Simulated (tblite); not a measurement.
**Geometry relaxation of C2H9NO2Si2 (part 1 of 3)**

- system: C2H9NO2Si2
- method: GFN2-xTB geometry optimisation, gas phase (tblite 0.8.0)

It belongs to a series of runs on one base structure; here: H on Si replaced by OCHO.

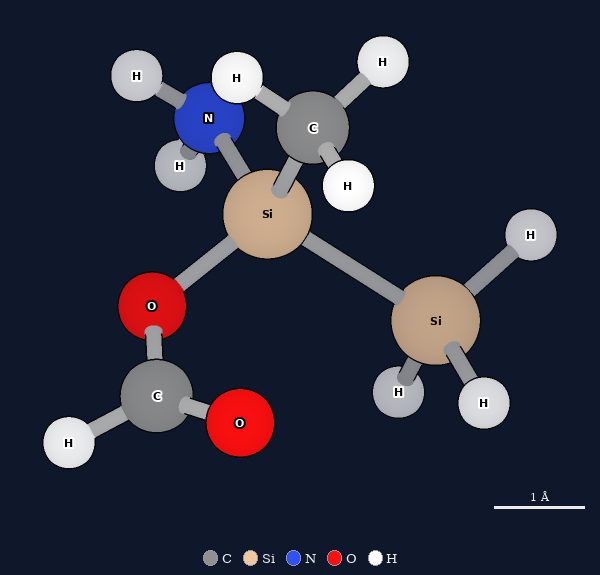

The structure as given in the input (ball-and-stick view, seen at a tilt).

Input file:
```
{"job": {"kind": "relax", "xc": "GFN2-xTB", "basis": "xTB"}, "charge": 0, "multiplicity": 1}
C      0.097400     1.773400    -0.534500
Si    -0.008300     0.199800     0.420400
N     -0.171400     0.558200     2.098100
Si    -1.817700    -1.058100    -0.408100
O      1.398800    -0.692400     0.397200
C      1.947900    -1.157400    -0.756400
O      1.527800    -1.013100    -1.892300
H     -0.817300     2.374300    -0.411700
H      0.934700     2.388000    -0.196400
H      0.222200     1.584800    -1.598200
H     -0.184200    -0.302800     2.633800
H      0.629200     1.080700     2.415200
H     -3.096200    -0.321800    -0.185800
H     -1.654100    -1.360100    -1.850700
H     -1.890700    -2.342500     0.352500
H      2.874400    -1.702300    -0.494500
```

The first line tells a small driver script what to run in tblite; the rest is the geometry in Å.

Command:
```bash
OMP_NUM_THREADS=1 python <driver script> task.json out
```

Output:
```
step      E/eV     max force
  0    -637.28155    2.666
  1    -637.44179    2.203
  2    -637.47956    1.622
  3    -637.51204    0.354
  4    -637.52869    0.275
  5    -637.53919    0.295
  6    -637.54680    0.241
  7    -637.55614    0.223
  8    -637.56487    0.371
  9    -637.57109    0.321
 10    -637.57437    0.179
 11    -637.57682    0.144
 12    -637.57933    0.134
 13    -637.58181    0.155
 14    -637.58431    0.115
 15    -637.58665    0.124
 16    -637.58857    0.122
 17    -637.59007    0.091
 18    -637.59141    0.078
 19    -637.59278    0.102
 20    -637.59429    0.135
 21    -637.59594    0.131
 22    -637.59766    0.127
 23    -637.59936    0.111
 24    -637.60091    0.097
 25    -637.60214    0.106
 26    -637.60313    0.089
 27    -637.60415    0.072
 28    -637.60539    0.089
 29    -637.60675    0.093
 30    -637.60786    0.100
 31    -637.60862    0.088
 32    -637.60926    0.071
 33    -637.60995    0.061
 34    -637.61071    0.084
 35    -637.61154    0.089
 36    -637.61247    0.087
 37    -637.61342    0.098
 38    -637.61416    0.069
 39    -637.61456    0.051
 40    -637.61479    0.041
 41    -637.61501    0.046
 42    -637.61529    0.050
 43    -637.61557    0.045
 44    -637.61583    0.042
 45    -637.61611    0.047
 46    -637.61648    0.062
 47    -637.61686    0.061
 48    -637.61711    0.034
 49    -637.61721    0.024
 50    -637.61728    0.023
 51    -637.61737    0.025
 52    -637.61749    0.031
 53    -637.61762    0.034
 54    -637.61771    0.027
 55    -637.61776    0.018
 56    -637.61781    0.020
 57    -637.61786    0.021
 58    -637.61792    0.023
 59    -637.61797    0.016
 60    -637.61801    0.014
 61    -637.61805    0.014
 62    -637.61809    0.017
 63    -637.61813    0.015
 64    -637.61816    0.012
 65    -637.61818    0.010
 66    -637.61820    0.012
 67    -637.61822    0.012
 68    -637.61824    0.016
 69    -637.61826    0.016
 70    -637.61828    0.014
 71    -637.61832    0.019
 72    -637.61837    0.024
 73    -637.61845    0.029
 74    -637.61854    0.037
 75    -637.61863    0.031
 76    -637.61869    0.018
 77    -637.61873    0.018
 78    -637.61877    0.017
 79    -637.61881    0.029
 80    -637.61888    0.039
 81    -637.61898    0.044
 82    -637.61910    0.040
 83    -637.61919    0.018
 84    -637.61922    0.014
 85    -637.61924    0.016
 86    -637.61926    0.019
 87    -637.61931    0.032
 88    -637.61937    0.032
 89    -637.61944    0.023
 90    -637.61950    0.019
 91    -637.61955    0.018
 92    -637.61961    0.019
 93    -637.61971    0.026
 94    -637.61994    0.030
 95    -637.61909    0.293
 96    -637.62030    0.109
 97    -637.62081    0.058
 98    -637.62132    0.160
 99    -637.62186    0.073
100    -637.62307    0.057
101    -637.61798    0.647
102    -637.62451    0.106
103    -637.62508    0.227
104    -637.62665    0.094
105    -637.62590    0.488
106    -637.62837    0.071
107    -637.62922    0.079
108    -637.63150    0.126
109    -637.63335    0.081
110    -637.63486    0.073
111    -637.63560    0.061
112    -637.63633    0.069
113    -637.63678    0.065
114    -637.63703    0.049
115    -637.63728    0.041
116    -637.63774    0.062
117    -637.63802    0.072
118    -637.63843    0.056
119    -637.63889    0.053
120    -637.63926    0.036
121    -637.63945    0.037
122    -637.63963    0.037
123    -637.63992    0.045
124    -637.64030    0.051
125    -637.64071    0.051
126    -637.64109    0.048
127    -637.64142    0.101
128    -637.64173    0.063
129    -637.64208    0.091
130    -637.64235    0.037
131    -637.64250    0.025
132    -637.64261    0.020
133    -637.64270    0.021
134    -637.64278    0.023
135    -637.64286    0.022
136    -637.64296    0.028
137    -637.64314    0.044
138    -637.64342    0.050
139    -637.64378    0.049
140    -637.64415    0.045
141    -637.64447    0.047
142    -637.64471    0.051
143    -637.64494    0.050
144    -637.64522    0.053
145    -637.64554    0.054
146    -637.64590    0.055
147    -637.64636    0.062
148    -637.64704    0.086
149    -637.64769    0.082
150    -637.64856    0.171
151    -637.64937    0.095
152    -637.65019    0.086
153    -637.65061    0.155
154    -637.65072    0.101
155    -637.65144    0.147
156    -637.65180    0.075
157    -637.65202    0.067
158    -637.65243    0.056
159    -637.65264    0.069
160    -637.65287    0.053
161    -637.65307    0.038
162    -637.65321    0.044
163    -637.65337    0.048
164    -637.65355    0.049
165    -637.65396    0.042
166    -637.65427    0.049
167    -637.65483    0.053
168    -637.65534    0.055
169    -637.65564    0.084
170    -637.65597    0.080
171    -637.65627    0.129
172    -637.65683    0.093
173    -637.65794    0.071
174    -637.65846    0.073
175    -637.65908    0.085
176    -637.65946    0.106
177    -637.65969    0.087
178    -637.65985    0.049
179    -637.66003    0.033
180    -637.66023    0.042
181    -637.66036    0.026
182    -637.66048    0.052
183    -637.66057    0.029
184    -637.66069    0.040
185    -637.66077    0.032
186    -637.66088    0.038
187    -637.66098    0.033
188    -637.66109    0.030
189    -637.66124    0.039
190    -637.66143    0.046
191    -637.66164    0.051
192    -637.66189    0.056
193    -637.66222    0.055
194    -637.66269    0.075
195    -637.66317    0.084
196    -637.66358    0.061
197    -637.66372    0.114
198    -637.66400    0.052
199    -637.66415    0.029
200    -637.66432    0.065
201    -637.66444    0.053
202    -637.66459    0.064
203    -637.66477    0.057
204    -637.66498    0.072
205    -637.66525    0.050
206    -637.66553    0.078
207    -637.66579    0.034
208    -637.66593    0.041
209    -637.66604    0.033
210    -637.66614    0.056
211    -637.66633    0.063
212    -637.66663    0.075
213    -637.66689    0.046
214    -637.66705    0.024
215    -637.66711    0.041
216    -637.66710    0.080
217    -637.66717    0.016
218    -637.66719    0.018
219    -637.66723    0.035
220    -637.66725    0.026
221    -637.66727    0.015
222    -637.66729    0.010
223    -637.66731    0.007
```

Trajectory as extended XYZ (Å, eV, eV/Å), 30 of the 224 frames kept, from step=0 to step=223:
```
16
Properties=species:S:1:pos:R:3:forces:R:3 step=0 energy=-637.28155
C     0.0974    1.7734   -0.5345    0.0280   1.3340  -0.4150
Si   -0.0083    0.1998    0.4204   -1.6030  -1.0410  -0.1630
N    -0.1714    0.5582    2.0981    0.2180  -0.3800   0.1450
Si   -1.8177   -1.0581   -0.4081    0.2300   0.0630   0.3140
O     1.3988   -0.6924    0.3972    1.1440  -0.8150  -2.2660
C     1.9479   -1.1574   -0.7564   -0.8880   0.5810  -0.2090
O     1.5278   -1.0131   -1.8923    0.6070  -0.1470   2.4230
H    -0.8173    2.3743   -0.4117    0.4160  -0.2810  -0.0390
H     0.9347    2.3880   -0.1964   -0.0760   0.0590  -0.1690
H     0.2222    1.5848   -1.5982    0.0470   0.0520   0.0570
H    -0.1842   -0.3028    2.6338   -0.1700   0.2220   0.2280
H     0.6292    1.0807    2.4152    0.0450   0.3020   0.4030
H    -3.0962   -0.3218   -0.1858    0.3730  -0.2910  -0.1330
H    -1.6541   -1.3601   -1.8507   -0.1410   0.0270   0.3610
H    -1.8907   -2.3425    0.3525   -0.0980   0.2790  -0.3040
H     2.8744   -1.7023   -0.4945   -0.1330   0.0380  -0.2340
16
Properties=species:S:1:pos:R:3:forces:R:3 step=8 energy=-637.56487
C     0.1100    1.8119   -0.5450    0.0280  -0.0050  -0.0010
Si   -0.0624    0.1775    0.3985    0.0630  -0.0450   0.0660
N    -0.1072    0.5016    2.0907   -0.0930   0.1060   0.1290
Si   -1.8123   -1.0834   -0.3892    0.0650   0.0070   0.0490
O     1.4040   -0.6947    0.3272    0.1210  -0.0260   0.0660
C     1.9565   -1.1553   -0.7492    0.0770  -0.1230  -0.3410
O     1.5283   -1.0227   -1.8614    0.0650  -0.0500   0.0310
H    -0.7939    2.3973   -0.4251   -0.0240   0.0810  -0.0070
H     0.9473    2.4173   -0.2160    0.0720   0.0340   0.0470
H     0.2406    1.6175   -1.6049    0.0240   0.0070  -0.0350
H    -0.2268   -0.2749    2.7213   -0.0550   0.0090   0.0130
H     0.5967    1.1178    2.4691   -0.0280   0.0490   0.0320
H    -3.0690   -0.3597   -0.2043   -0.0900   0.0050   0.0210
H    -1.6848   -1.3688   -1.8138   -0.0170  -0.0680  -0.0850
H    -1.9293   -2.3587    0.3207   -0.0560  -0.1080   0.0080
H     2.8948   -1.7138   -0.5299   -0.1530   0.1260   0.0040
16
Properties=species:S:1:pos:R:3:forces:R:3 step=15 energy=-637.58665
C     0.1281    1.8177   -0.5341    0.0060   0.0040   0.0110
Si   -0.0478    0.1742    0.4187    0.0020   0.0700  -0.0440
N    -0.1249    0.5233    2.1116    0.0370  -0.0340  -0.0630
Si   -1.8054   -1.1007   -0.3766    0.0600   0.0310   0.0400
O     1.4269   -0.6914    0.2939   -0.0530   0.0370   0.0080
C     1.9635   -1.1633   -0.7932   -0.0020   0.0090   0.0050
O     1.5279   -1.0460   -1.9021    0.0390  -0.0440   0.0410
H    -0.7699    2.4197   -0.4286    0.0080  -0.0220   0.0490
H     0.9680    2.4258   -0.2054    0.0140  -0.0580   0.0350
H     0.2599    1.6285   -1.5972    0.0410  -0.0450   0.0460
H    -0.2655   -0.2457    2.7495   -0.0370   0.0510  -0.0260
H     0.5633    1.1491    2.5070   -0.0660  -0.0030  -0.0350
H    -3.0707   -0.3855   -0.1989   -0.0390   0.0270   0.0320
H    -1.7000   -1.3978   -1.8038    0.0330  -0.0160  -0.0400
H    -1.9628   -2.3913    0.3030    0.0150  -0.0510   0.0430
H     2.9016   -1.7077   -0.5552   -0.0580   0.0430  -0.1010
16
Properties=species:S:1:pos:R:3:forces:R:3 step=23 energy=-637.59936
C     0.1535    1.8207   -0.5132    0.0170  -0.0660   0.0190
Si   -0.0485    0.1698    0.4087    0.0090   0.0140   0.0160
N    -0.1366    0.5310    2.0917   -0.0320  -0.0130  -0.0010
Si   -1.8033   -1.1204   -0.3613    0.0650   0.0290   0.0250
O     1.4322   -0.6752    0.2577   -0.0450  -0.0170  -0.0050
C     1.9547   -1.1587   -0.8313    0.0260   0.0000  -0.0030
O     1.5045   -1.0740   -1.9373   -0.0380   0.0060   0.0610
H    -0.7394    2.4309   -0.4031    0.0960  -0.0090  -0.0520
H     1.0062    2.3983   -0.1603   -0.0490  -0.0210  -0.0160
H     0.3047    1.6174   -1.5710   -0.0140   0.1090   0.0180
H    -0.3374   -0.2062    2.7477    0.0120   0.0370   0.0080
H     0.5020    1.1952    2.5040   -0.0410  -0.0530  -0.0330
H    -3.0662   -0.4016   -0.1684   -0.0220  -0.0040  -0.0010
H    -1.6811   -1.4213   -1.7866   -0.0140  -0.0060  -0.0390
H    -1.9571   -2.4142    0.3162    0.0240  -0.0170   0.0460
H     2.9044   -1.6828   -0.6048    0.0050   0.0110  -0.0420
16
Properties=species:S:1:pos:R:3:forces:R:3 step=31 energy=-637.60862
C     0.1881    1.8144   -0.5034    0.0040   0.0160   0.0060
Si   -0.0480    0.1568    0.3980    0.0090   0.0460  -0.0110
N    -0.1804    0.5354    2.0731    0.0240   0.0020   0.0010
Si   -1.7934   -1.1394   -0.3523    0.0070   0.0010  -0.0010
O     1.4349   -0.6880    0.2512   -0.0060  -0.0020  -0.0190
C     1.9392   -1.1549   -0.8541    0.0110  -0.0070  -0.0050
O     1.4490   -1.0890   -1.9444   -0.0720   0.0320   0.0390
H    -0.6897    2.4438   -0.3964    0.0120   0.0010   0.0230
H     1.0415    2.3643   -0.1125    0.0020   0.0130  -0.0380
H     0.3488    1.6590   -1.5670    0.0420  -0.0150   0.0310
H    -0.3969   -0.1756    2.7521    0.0060  -0.0020  -0.0440
H     0.4413    1.2173    2.4789   -0.0060  -0.0080   0.0150
H    -3.0590   -0.4291   -0.1459   -0.0290  -0.0130  -0.0110
H    -1.6781   -1.4410   -1.7777   -0.0360  -0.0360  -0.0220
H    -1.9186   -2.4194    0.3581    0.0060  -0.0260   0.0010
H     2.9135   -1.6457   -0.6694    0.0250   0.0000   0.0330
16
Properties=species:S:1:pos:R:3:forces:R:3 step=38 energy=-637.61416
C     0.2227    1.8229   -0.4955    0.0220   0.0300  -0.0150
Si   -0.0441    0.1601    0.3850   -0.0060   0.0390   0.0080
N    -0.2000    0.5449    2.0558   -0.0050  -0.0130  -0.0030
Si   -1.7860   -1.1545   -0.3524   -0.0530  -0.0310  -0.0250
O     1.4388   -0.6938    0.2622    0.0230   0.0150  -0.0230
C     1.9199   -1.1484   -0.8584   -0.0220   0.0260   0.0600
O     1.3825   -1.0893   -1.9265   -0.0210  -0.0030  -0.0410
H    -0.6509    2.4578   -0.3829    0.0320  -0.0050  -0.0320
H     1.0788    2.3634   -0.0979    0.0030  -0.0040   0.0280
H     0.4003    1.6777   -1.5571   -0.0300  -0.0110  -0.0080
H    -0.4287   -0.1696    2.7248   -0.0090  -0.0370   0.0230
H     0.4065    1.2285    2.4795    0.0180   0.0090  -0.0010
H    -3.0674   -0.4670   -0.1418    0.0330  -0.0190   0.0060
H    -1.7101   -1.4828   -1.7775    0.0030  -0.0090   0.0370
H    -1.8830   -2.4288    0.3809    0.0130   0.0250  -0.0270
H     2.9132   -1.6121   -0.7095   -0.0010  -0.0110   0.0120
16
Properties=species:S:1:pos:R:3:forces:R:3 step=46 energy=-637.61648
C     0.2411    1.8322   -0.4968   -0.0230   0.0130  -0.0030
Si   -0.0514    0.1724    0.3816    0.0000   0.0080  -0.0070
N    -0.2102    0.5404    2.0558   -0.0110   0.0030   0.0060
Si   -1.7826   -1.1599   -0.3552   -0.0470  -0.0390  -0.0130
O     1.4386   -0.6714    0.2627    0.0230  -0.0140  -0.0120
C     1.9045   -1.1393   -0.8577   -0.0190   0.0180   0.0450
O     1.3507   -1.0927   -1.9184   -0.0090  -0.0110  -0.0420
H    -0.6249    2.4784   -0.3964    0.0130   0.0180  -0.0020
H     1.1004    2.3595   -0.0858   -0.0210  -0.0170  -0.0390
H     0.4174    1.6796   -1.5583    0.0300   0.0090   0.0250
H    -0.4389   -0.1801    2.7196    0.0060  -0.0020  -0.0010
H     0.3966    1.2230    2.4812    0.0030  -0.0090   0.0180
H    -3.0695   -0.4865   -0.1328    0.0320  -0.0150  -0.0040
H    -1.7192   -1.5116   -1.7748    0.0120   0.0240   0.0260
H    -1.8599   -2.4331    0.3817    0.0130   0.0200  -0.0030
H     2.8997   -1.6020   -0.7178   -0.0020  -0.0050   0.0060
```

Cost: the GFN2-xTB geometry optimisation behind this (16 atoms in its input) took 2.8 s on one thread of Arm Neoverse N1, with a peak memory of 0.18 GiB. The host was shared with other jobs, which can slow a run.
